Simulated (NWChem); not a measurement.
# Run report: C₂H₅AlBCl, energy and gradient calculation

C₂H₅AlBCl, computed with HF/STO-3G, RHF (NWChem 7.3.0).

The geometry comes from this level: PBE0-D4/def2-TZVP.

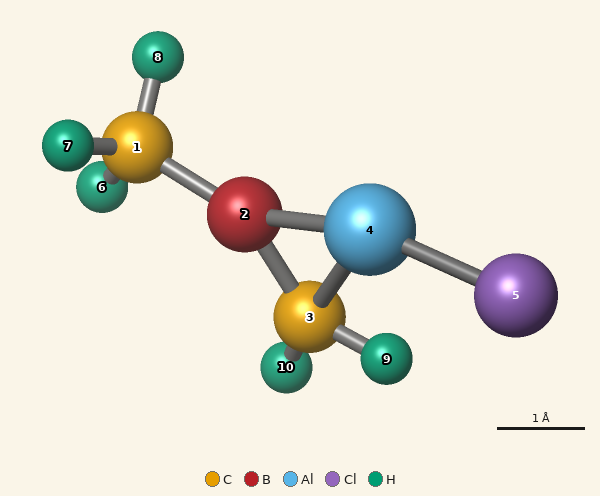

*The input geometry (ball-and-stick view, seen at a tilt; atoms are numbered from 1 in the order of the input). Sticks mark near contacts.*

### Input file
```python
from ase.io import read
from ase.calculators.nwchem import NWChem

atoms = read('input.xyz')

calc = NWChem(
    label='input',
    theory='scf',
    memory='2200 mb',
    basis='STO-3G',
    basispar='spherical bse',
    scf={'nopen': '0', 'rhf': None, 'thresh': '1e-08', 'maxiter': '80'},
)
atoms.calc = calc

forces = atoms.get_forces()
print(f"energy = {atoms.get_potential_energy():.6f} eV")
print("forces (eV/A):")
for s, f in zip(atoms.symbols, forces):
    print(f"{s:2s} {f[0]:10.5f} {f[1]:10.5f} {f[2]:10.5f}")
print("dipole (e A):", atoms.get_dipole_moment().round(4))
```

### File input.xyz
```
10
C2H5AlBCl gradient
C     -1.197100    -1.237100     0.389900
B     -0.236500    -0.085000    -0.015900
C      1.181700     0.219000     0.178600
Al     0.031900     1.645500    -0.936300
Cl     0.999900     3.359600    -1.666700
H     -0.669500    -2.011400     0.956900
H     -2.021700    -0.872700     1.008500
H     -1.647900    -1.712000    -0.485700
H      1.785100     1.084500    -0.154400
H      1.857300    -0.441400     0.728000
```

### File input.nwi
```
title "input"

permanent_dir input

scratch_dir input

start input

geometry units angstrom nocenter noautosym noautoz
  C  -1.1971000000000001e+00 -1.2371000000000001e+00 3.8990000000000002e-01
  B  -2.3649999999999999e-01 -8.5000000000000006e-02 -1.5900000000000001e-02
  C  1.1817000000000000e+00 2.1900000000000000e-01 1.7860000000000001e-01
  Al 3.1899999999999998e-02 1.6455000000000000e+00 -9.3630000000000002e-01
  Cl 9.9990000000000001e-01 3.3595999999999999e+00 -1.6667000000000001e+00
  H  -6.6949999999999998e-01 -2.0114000000000001e+00 9.5689999999999997e-01
  H  -2.0217000000000001e+00 -8.7270000000000003e-01 1.0085000000000000e+00
  H  -1.6478999999999999e+00 -1.7120000000000000e+00 -4.8570000000000002e-01
  H  1.7850999999999999e+00 1.0845000000000000e+00 -1.5440000000000001e-01
  H  1.8573000000000000e+00 -4.4140000000000001e-01 7.2799999999999998e-01
end

memory 2200 mb

basis spherical bse noprint
   * library STO-3G
end

scf
  nopen 0
  rhf
  thresh 1e-08
  maxiter 80
end

task scf gradient
```

Hardware: 1 thread of AMD EPYC (Zen 5), 16 GiB of memory available, shared host.

Launched with:
```bash
export ASE_NWCHEM_COMMAND="nwchem PREFIX.nwi > PREFIX.nwo"
python run.py
```

### Output
```
energy = -21651.503329 eV
forces (eV/A):
C    -0.73477   -0.34196    0.00098
B     4.27780    3.18745   -0.70520
C    -1.91583   -1.76059    0.50142
Al   -0.97676   -1.04238    0.34175
Cl   -0.17859   -0.35265    0.15524
H    -0.19833    0.32967   -0.23428
H     0.22461   -0.19787   -0.11843
H     0.12136    0.03471    0.29727
H    -0.39034   -0.18898    0.00797
H    -0.22909    0.33255   -0.24667
dipole (e A): [-0.4051 -0.0053 -0.102 ]
```

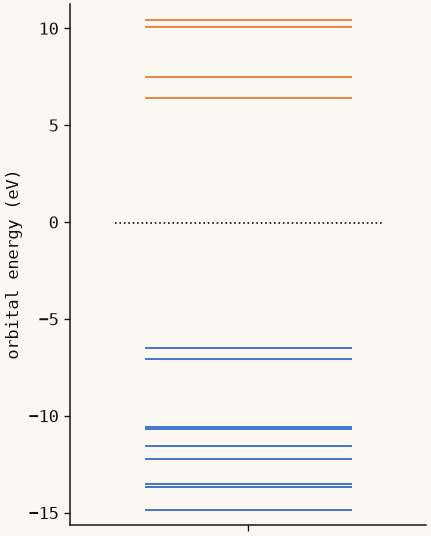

*Orbital energies near the frontier; the dotted line parts filled from empty levels, and levels within 0.02 eV of each other stand side by side.*

Highest filled −6.52 eV, lowest empty 6.41 eV, 12.93 eV apart.

### Key numbers

| quantity | value |
| --- | --- |
| outcome | converged |
| total energy | −795.678078 hartree |
| basis functions | 38 |
| largest force | 5.381 eV/Å |
| HOMO | −6.52 eV |
| LUMO | 6.41 eV |
| dipole moment | 2.01 D |
| wall time | 3.3 s |
| peak memory | 0.1 GiB |
